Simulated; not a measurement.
# CdS monolayer under uniaxial strain along the armchair direction, normal to a, with the width clamped, part 3 of 3

Wanted: the shifts of the zone-centre modes of CdS monolayer with strain.

DFT PBE, scalar-relativistic, plane waves, PAW; PAW set soft_1.

So far, highest optical mode at the zone centre (no LO-TO term) (cm⁻¹): step 4 (modes at rest) 289; step 6 (strain 5 %) 248.

## (7) A member of the series: uniaxial strain of -3 % along the armchair direction, normal to a, with the width clamped (continued)

The steps of the relaxation:

| step | energy less that of the first step (eV) | largest force component (eV/Å) |
| --- | --- | --- |
| 1 | 0.0000 | 0.1203 |
| 2 | -0.0007 | 0.0419 |
| 3 | -0.0008 | 0.0006 |
| 4 | -0.0008 | 0.0006 |

The run keeps the 4 symmetry operations that it works with, so distortions that break them were not tested.

Final coordinates:

```
Cd S
1.0
     4.25015    0.00000    0.00000
    -2.12507    3.57032    0.00000
     0.00000    0.00000   23.80000
Cd S
1 1
Direct
  0.33073 0.66147 0.42017
  0.66927 0.33853 0.42017
```

This step gave:

| Item | Value |
| --- | --- |
| gap on the k-mesh | 1.623 eV |
| area per atom | 7.587 Å² |

The largest force component left is 0.63 meV/Å.

## (8) Zone-centre modes of the member: uniaxial strain of -3 % along the armchair direction, normal to a, with the width clamped

The zone-centre modes follow for uniaxial strain of -3 % along the armchair direction, normal to a, with the width clamped.

The input, input.yaml:

```yaml
crystal:
  lattice:
    - [4.2501498153, 0.0, 0.0]
    - [-2.1250749077, 3.5703155786, 0.0]
    - [0.0, 0.0, 23.8]
  atoms:
    - { symbol: Cd, position: [0.330733271, 0.661466542, 0.4201680672] }
    - { symbol: S, position: [0.669266729, 0.338533458, 0.4201680672] }
  periodic: [true, true, false]
kpoints:
  mp_grid: { grid: [9, 9, 1] }
hamiltonian:
  xc: pbe
  pseudopotentials: { kind: paw, paw: { folder: soft_1 } }
scf:
  occupations: { method: fixed }
output:
  eigenvalues: true
phonons:
  method: dfpt
```

On the command line:

```console
$ dft run input.yaml --threads 4 --pin off --max-ram 16384MiB --backend cpu --events-out ev --progress --plain --runs-dir out
```

Numbers of over 12 decimals in the logs are rounded to 6 here.

The log of the run:

```text
[...]
Crystal: 2 atoms, lattice volume = 361.150 Å³
Basis set: ecut = 420 eV, 6995 PW (Γ), exchange–correlation on 60×60×320 points (8 copies of the dense FFT grid, shifted against one another)
Bands: 17, of which v1, the nominal top of the filled ones, is band 13 counted from 1 (12 counted from 0)
Symmetry: 4 space group operations
[...]
k-point 2: bands = [... 9 lower, -12.5921, -7.5214, -6.6719, -6.4412, -2.4599, -0.5412 (-0.5413°), 0.0691, 0.8952]
  k-point 24: bands = [... 9 lower, -12.5069, -8.8914, -7.4550, -6.1605, -0.8882, -0.8823, 0.8521, 1.6442]
  ° read free of the cell's end (the report's vacuum.weakly_bound_levels)
[...]
ASR residual: 5.811e-5 → 0.000e0 eV/Å²; symmetrization residual: 8.215e-6 eV/Å²
[...]
ASR residual per site (eV/Å²): 4.32e-5 5.81e-5
  Γ frequencies (cm⁻¹): 0.00 0.00 0.00 27.09 310.43 318.33
[...]
[key lines of the parts left out:]
SCF converged after 10 iterations
Free energy (F): -9157.383247 eV
Fermi energy:    -5.569906 eV
```

Elapsed: 28 s, on 4 threads of Arm Neoverse V1, shared host; peak memory 0.99 GiB; 1.8 min of CPU time.

This step gave:

```yaml
sum_rule_residual_before_enforcement: 5.81e-5 eV/Å²
highest_optical_mode_at_the_zone_centre_no_lo_to_term: 318.3 cm⁻¹
lowest_optical_zone_centre_mode: 27.09 cm⁻¹
```

Without the LO-TO term. Patterns of degenerate modes are one choice out of their space. The modes at Γ (shares of kinetic energy by element, %):

| mode | frequency (cm⁻¹) | symmetry | Cd % | S % |
| --- | --- | --- | --- | --- |
| 1 | 0.0 | acoustic | 78 | 22 |
| 2 | 0.0 | acoustic | 78 | 22 |
| 3 | 0.0 | acoustic | 78 | 22 |
| 4 | 27.1 | B1 | 22 | 78 |
| 5 | 310.4 | A1 | 22 | 78 |
| 6 | 318.3 | B2 | 22 | 78 |

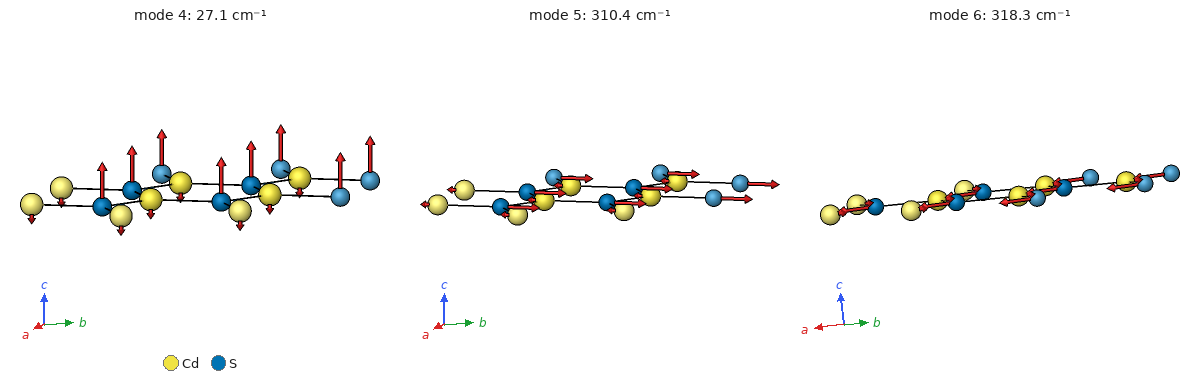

Displacement patterns of modes 4, 5 and 6 at Γ; arrows are exaggerated. 2×2×1 cells are drawn. Some periodic images of atoms are drawn too.

The lowest optical mode is real, 27.1 cm⁻¹, and the highest lies at 318.3 cm⁻¹.

Between step 4 and this run (strain -3 %) the value for the highest optical mode at the zone centre (no LO-TO term) moves from 289 cm⁻¹ to 318 cm⁻¹ (+10 %).

## (9) All members side by side

The members are set side by side, also those not shown above.

Energies are extrapolated to zero smearing, and E0 is that at rest; the cell is clamped and the atoms are relaxed. State of the crystal along the series:

| strain (%) | E - E0 (meV/atom) | gap on mesh (eV) |
| --- | --- | --- |
| -3 | 10.32 | 1.623 |
| -2 | 4.542 | 1.629 |
| -1 | 1.126 | 1.632 |
| 0 | 0 | 1.632 |
| 1 | 1.091 | 1.566 |
| 2 | 4.323 | 1.5 |
| 3 | 9.61 | 1.435 |
| 4 | 16.87 | 1.37 |
| 5 | 26.01 | 1.305 |

Optical modes are counted from below at rest and tracked from member to member by their patterns, and modes that stay within 0.3 cm⁻¹ of each other stand once; labels, where given, are those at rest, then, where named, those of the strained cell; the cell is clamped and the atoms are relaxed. Optical modes along the series:

| strain (%) | optical mode 1 A2'' (cm⁻¹) | optical mode 2 E' single part (cm⁻¹) | optical mode 3 E' to A1 single part (cm⁻¹) |
| --- | --- | --- | --- |
| -3 | 27.09 | 318.3 | 310.4 |
| -2 | 41.25 | 308 | 303.6 |
| -1 | 51.01 | 298.1 | 296.3 |
| 0 | 58.64 | 288.7 | 288.7 |
| 1 | 64.89 | 279.7 | 280.8 |
| 2 | 70.15 | 271.1 | 272.6 |
| 3 | 74.64 | 263 | 264 |
| 4 | 78.49 | 255.4 | 255.1 |
| 5 | 81.82 | 248.2 | 245.9 |

Value and slope at zero strain of a cubic (a lower polynomial where under five rows exist) through the rows within 2 % of rest. Slopes at rest:

| mode | frequency (cm⁻¹) | shift per percent of strain (cm⁻¹) |
| --- | --- | --- |
| optical mode 1 A2'' | 58.7 | 6.85 |
| optical mode 2 E' single part | 288.7 | -9.23 |
| optical mode 3 E' to A1 single part | 288.7 | -7.74 |

## (10) Summary of results

```yaml
members: 9
highest_optical_mode_at_the_zone_centre_no_lo_to_term_at_rest: 288.7 cm⁻¹
optical_mode_1_a2_shift_per_percent: 6.85 cm⁻¹
optical_mode_2_e_single_part_shift_per_percent: -9.23 cm⁻¹
optical_mode_3_e_to_a1_single_part_shift_per_percent: -7.74 cm⁻¹
```

What this shows: The strain lowers the symmetry: the level at 288.7 cm⁻¹ splits, into 248.2 and 245.9 cm⁻¹ at +5 %. Within 2 % of rest optical mode 1 A2'' bends away from a straight line, so a single slope holds only near rest. The fastest shift in the table of slopes is -9.2 cm⁻¹ for each percent (optical mode 2 E' single part). The width is clamped, so the contraction across the strain that a free sheet shows is left out. These are harmonic frequencies at zero temperature: anharmonic shifts, linewidths and thermal expansion are left out. The starting cell was built on a prototype and not taken from a measurement. Only the zone centre was solved, so an instability at another wavevector cannot show here. In a sheet the LO-TO splitting vanishes at the zone centre, so no such term is missing here.

[Logs are printed without paths, hosts, clocks, repeated set-up lines and the standing remarks that a program may print on its own settings, such as how far it seeks lower states.]

[Hosts, paths, dates, database ids (printed as entryN), source tags and the programs' standing remarks are cut or masked in the printed files.]
